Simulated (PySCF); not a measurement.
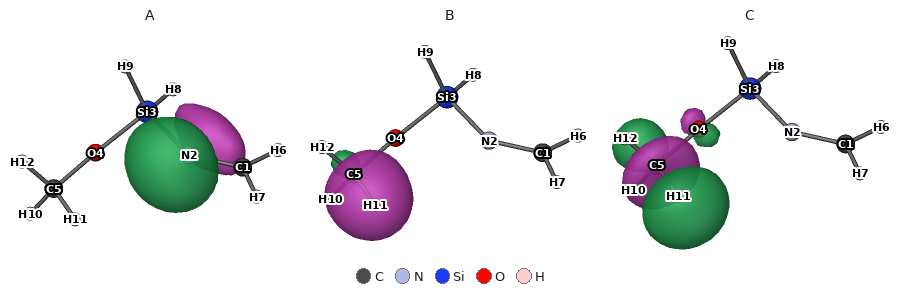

*C2H7NOSi, SMILES `C=N[SiH2]OC`. Intrinsic bond orbitals (IBO), occupied and valence-virtual; each surface holds about 85 % of the orbital's density. Energies are diagonal elements of the Fock matrix.*

Computed with PySCF, M06-2X/def2-TZVP, geometry: GFN2-xTB. No frequency check shows the geometry to be a minimum.

Geometry (Å), atoms numbered from 1:

```
C1      -2.3797    0.6186   -0.1728
N2      -1.2282    0.4195    0.2567
Si3     -0.0587   -0.8474    0.1194
O4       1.3289   -0.2126   -0.4236
C5       2.0570    0.8671    0.0759
H6      -2.9362   -0.0709   -0.8157
H7      -2.8997    1.5371    0.0950
H8      -0.2201   -1.8854   -0.8883
H9       0.0053   -1.3225    1.5028
H10      2.8641    1.0828   -0.6263
H11      1.4251    1.7510    0.1836
H12      2.4858    0.6222    1.0512
```

### Identify each orbital.

By panel:
- A: lone pair on N2 (sp3.8-type) (N2 92 %, Si3 3 %; −10.9 eV)
- B: σ bond C5–H11 (C5 58 %, H11 42 %; −15.3 eV)
- C: σ* orbital H11–C5 (H11 57 %, C5 42 %; 11.2 eV)

### Which has the smallest and which the largest spatial spread?

Smallest: B (0.82 Å); largest: C (1.06 Å).

### How do all the valence pairs divide up?

15 pairs: 11 σ bonds, 3 lone pairs and 1 two-centre π bond.

The PySCF run took 37 s on 1 thread of Intel(R) Xeon(R) Platinum 8488C (Sapphire Rapids) (shared host), peak memory 0.84 GiB.
